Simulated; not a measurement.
# AlBrH5N: the cost of one run

All numbers below are computed with an electronic-structure code (RKS PBE-D4/def2-SVPD).

1 further run of the same task is left out (it didn't finish).

### Step 1. The system as given

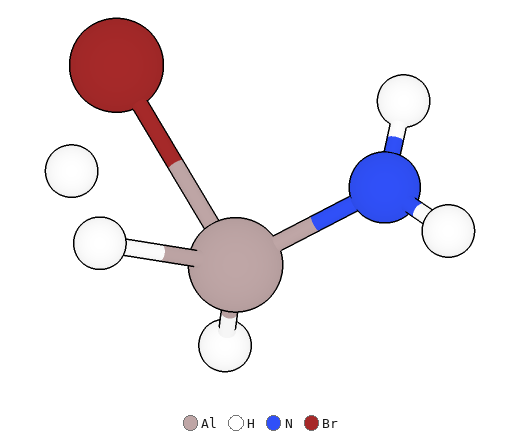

Start, viewed from a chosen angle; aluminium light grey, hydrogen white, nitrogen blue, bromine red.

Structure file:

```xyz
8

Al    0.0000    0.0000    0.0000
H     0.0000    0.0000    1.9100
N     1.6627    0.0000   -0.9600
H     2.1293   -0.9179   -1.2118
H     2.1141    0.9179   -1.2382
H    -1.3510    0.0000   -0.7800
Br    0.1215    2.5689    0.8545
H     0.0455    0.9622    2.0002
```

### Step 2. Pulling towards end A

Springs on the bonds that form and break draw the guess towards this end; the thresholds are loose.

File input.yaml:

```yaml
crystal:
  periodic: [false, false, false]
  atoms:
    - { symbol: Al, position_ang: [0.0, 0.0, 0.0] }
    - { symbol: H, position_ang: [0.0, 0.0, 1.91] }
    - { symbol: "N", position_ang: [1.6627, 0.0, -0.96] }
    - { symbol: H, position_ang: [2.1293, -0.9179, -1.2118] }
    - { symbol: H, position_ang: [2.1141, 0.9179, -1.2382] }
    - { symbol: H, position_ang: [-1.351, 0.0, -0.78] }
    - { symbol: Br, position_ang: [0.1215, 2.5689, 0.8545] }
    - { symbol: H, position_ang: [0.0455, 0.9622, 2.0002] }
basis:
  gaussian: { orbitals: def2-SVPD }
hamiltonian:
  xc: pbe
  dispersion: d4
relax:
  f_tol: 0.15
  max_steps: 25
  restrain:
    - { distance: [0, 6], at: 3.61, k: 30.0 }
    - { distance: [7, 1], at: 1.86, k: 30.0 }
    - { distance: [0, 1], at: 1.56, k: 30.0 }
    - { distance: [7, 6], at: 1.55, k: 30.0 }
```

Started as:

```console
> dft run input.yaml --threads 4 --pin off --max-ram 5120MiB --backend cpu --events-out ev --progress --plain --runs-dir out
```

**Question.** How long does this run take on 4 threads of Intel Xeon Platinum 8488C (Sapphire Rapids), shared host, and how much memory does it need?

About 11 s, with a peak of 0.19 GiB.
